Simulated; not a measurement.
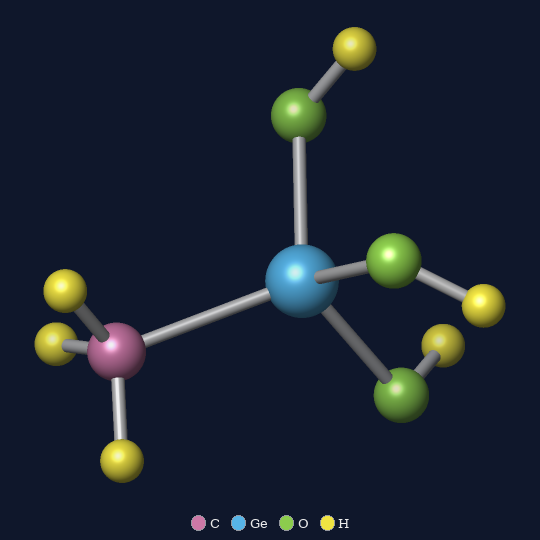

Starting geometry of the run.

The calculation was set up as follows.

```yaml
crystal:
  periodic: [false, false, false]
  atoms:
    - {symbol: C, position_ang: [-1.536895, 0.452508, 0.379090]}
    - {symbol: Ge, position_ang: [0.255937, -0.079412, -0.059312]}
    - {symbol: O, position_ang: [1.324883, 0.017152, 1.352361]}
    - {symbol: O, position_ang: [0.949580, 0.955035, -1.321675]}
    - {symbol: O, position_ang: [0.310350, -1.749540, -0.652953]}
    - {symbol: H, position_ang: [-1.516148, 1.400206, 0.916907]}
    - {symbol: H, position_ang: [-2.117817, 0.569462, -0.535600]}
    - {symbol: H, position_ang: [-2.001123, -0.308209, 1.006475]}
    - {symbol: H, position_ang: [1.805175, -0.805044, 1.478856]}
    - {symbol: H, position_ang: [1.807805, 1.295307, -1.056427]}
    - {symbol: H, position_ang: [0.783652, -1.804364, -1.487022]}
basis:
  gaussian: {orbitals: def2-SVP}
magnetization: {spin_polarized: true, initial_magnetization: 0}
hamiltonian: {xc: {name: revPBE}}
md: {timestep: 0.5 fs, n_steps: 20, ensemble: nve, temperature: 700, initial_velocities: maxwell_boltzmann, seed: 391}
```

Command:

```sh
dft run in.yaml --threads 4 --pin off --events-out ev --progress --plain --max-ram 10444MiB
```

Result (its end):

```
mean field -63776.59952041 eV, -2343.7468030433 hartree, gradient 7.7e-6 eV, S^2 0.000000; 1 other end points of the search recorded, 0 dependent functions left out
the calculation of the forces begins
reference -63776.59956310 eV, -2343.7468046122 hartree; 34, 34 occupied and 84, 84 virtual orbitals, 1286 factors
md step    20: t =    10.00 fs  T =   425.7 K  F+E_penalty+E_count = -63776.59952041 eV  E_kin = 0.495289 eV  conserved = -63776.10423145 eV  (31 SCF iters)
Total energy: -63776.59956310 eV, -2343.7468046122 hartree
Atom 0 at    -1.602815     0.409511     0.366260 Å, force     0.928056     0.681696     0.189661 eV/Å
Atom 1 at     0.238890    -0.056271    -0.063088 Å, force    -1.751939    -0.550579    -0.470647 eV/Å
Atom 2 at     1.403821     0.015491     1.269106 Å, force     0.033240     1.466905     0.436932 eV/Å
Atom 3 at     1.019318     0.969457    -1.280303 Å, force    -0.803754     0.234371    -0.798771 eV/Å
Atom 4 at     0.330492    -1.796095    -0.596860 Å, force    -0.525943     0.183420     1.777894 eV/Å
Atom 5 at    -1.646739     1.272466     1.043682 Å, force     0.093541     0.314503     0.135620 eV/Å
Atom 6 at    -2.190963     0.623139    -0.516036 Å, force    -0.397608     0.083444    -0.755403 eV/Å
Atom 7 at    -2.001281    -0.432150     0.891276 Å, force    -0.681492    -1.109251     0.580661 eV/Å
Atom 8 at     1.542071    -0.911009     1.389965 Å, force     0.746753    -1.780492     0.662871 eV/Å
Atom 9 at     1.829428     0.949190    -0.776640 Å, force     1.839459     0.614758     0.066716 eV/Å
Atom 10 at     0.563347    -1.772986    -1.509616 Å, force     0.519687    -0.138775    -1.825534 eV/Å
Dipole moment:    -0.144403    -0.103230     0.021574 e Å
```

Self-consistency was reached.

Timing: a run of the calculation behind this (11 atoms in its input) took 43 s of wall time on 4 threads of AMD EPYC 7R43. The host was shared, and the program was a development build.
